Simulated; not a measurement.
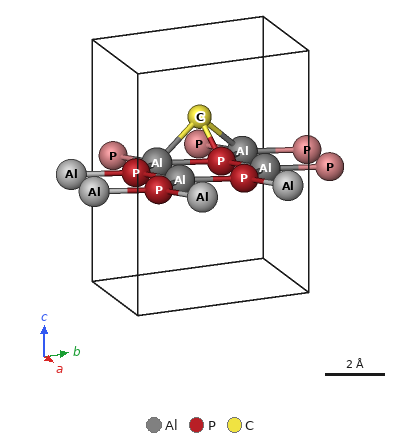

**Figure 1.** The structure as given in the input (ball-and-stick view of the cell of the calculation, with the vacuum cut short, seen slightly off an axis; neighbours outside the cell are drawn fainter). An atom can appear more than once, as a periodic image. Near neighbours in the periodic cell (some may lie outside the picture): Al has 1 C at 2.42 Å and 3 P at 2.27 Å; Al has 3 P at 2.27 Å; P has 3 Al at 2.27 Å; P has 3 Al at 2.27 Å and 1 C at 1.81 Å; C has 2 Al at 2.42 Å and 1 P at 1.81 Å.

## Geometry relaxation of Al₄P₄C (charge −1)

Al₄P₄C (slab, 9 atoms in the cell, total charge −1), set up with DFT, PBE, dispersion d3bj, plane waves, PAW, PAW set soft_1.

The input holds or restrains some coordinates. Forces given for the steps count only the free coordinates.

Input:
```yaml
crystal:
  lattice:
    - [7.8526127485, -1.0e-10, 0.0]
    - [-3.9263063742, 6.8005621263, 0.0]
    - [0.0, 0.0, 15.5087552353]
  atoms:
    - { symbol: Al, position: [0.1666666667, 0.3333333333, 0.2584833647] }
    - { symbol: Al, position: [0.1666666667, 0.8333333333, 0.2584833647] }
    - { symbol: Al, position: [0.6666666667, 0.3333333333, 0.2584833647] }
    - { symbol: Al, position: [0.6666666667, 0.8333333333, 0.2584833647] }
    - { symbol: P, position: [0.3333333333, 0.1666666667, 0.2579188297] }
    - { symbol: P, position: [0.3333333333, 0.6666666667, 0.2579188297] }
    - { symbol: P, position: [0.8333333333, 0.1666666667, 0.2579188297] }
    - { symbol: P, position: [0.8333333333, 0.6666666667, 0.2579188297] }
    - { symbol: C, position: [0.1666666667, 0.5833333333, 0.3491751813], spin: 2.0 }
basis:
  ecutwfc: 420
kpoints:
  mp_grid: { grid: [6, 6, 1] }
hamiltonian:
  xc: pbe
  pseudopotentials: { kind: paw, paw: { folder: soft_1 } }
  dispersion: d3bj
scf:
  occupations: { method: gaussian, width: 0.05 }
  mixing: { preconditioner: none }
  convergence: { dr2_threshold: 1.0e-06 }
output:
  forces: true
  eigenvalues: true
magnetization:
  spin_polarized: true
relax:
  adjacent_minimum: "off"
  f_tol: 0.025
  max_steps: 16
  constraints: [{ sites: [0, 1, 2, 3, 4, 5, 6, 7] }, { sites: [8], fix: xy }]
efield:
  axis: 3
  dipole_correction: true
  ramp_width: 0.04
total_charge: -1
```

Hardware: 1 thread of Intel Xeon (Granite Rapids), 32 GiB of memory available, shared host.

Launch command:
```bash
dft run input.yaml --threads 1 --pin off --max-ram 3072MiB --backend cpu --events-out ev --progress --plain --runs-dir out
```

The program's output:
```
Error: efield: with total_charge ≠ 0 without external_charges — the saw-weighted dipole of a charged cell depends on the ramp position (the isolated-slab reference a dipole correction restores does not exist for a charged slab), so the field energy is ill-defined under the jellium convention; neutralise the cell or drop the efield: block, which crystal.periodic lets a charged slab do
```

Outcome:

```tsv
quantity	value
outcome	refused by the program
```

Settings chosen away from the usual ones: scf.mixing.preconditioner set to none; total_charge set to -1; scf.convergence.dr2_threshold set to 1e-06. The program refused the input: “efield: with total_charge ≠ 0 without external_charges — the saw-weighted dipole of a charged cell depends on the ramp position (the isolated-slab reference a dipole correction restores does not exist for a charged slab), so the field energy is ill-defined under the jellium convention …”

Timing: the run behind this (9 atoms in its input) lasted 0.02 s of wall time on one thread of Intel Xeon 6975P-C (Granite Rapids). The machine was shared, and the program was a development build.
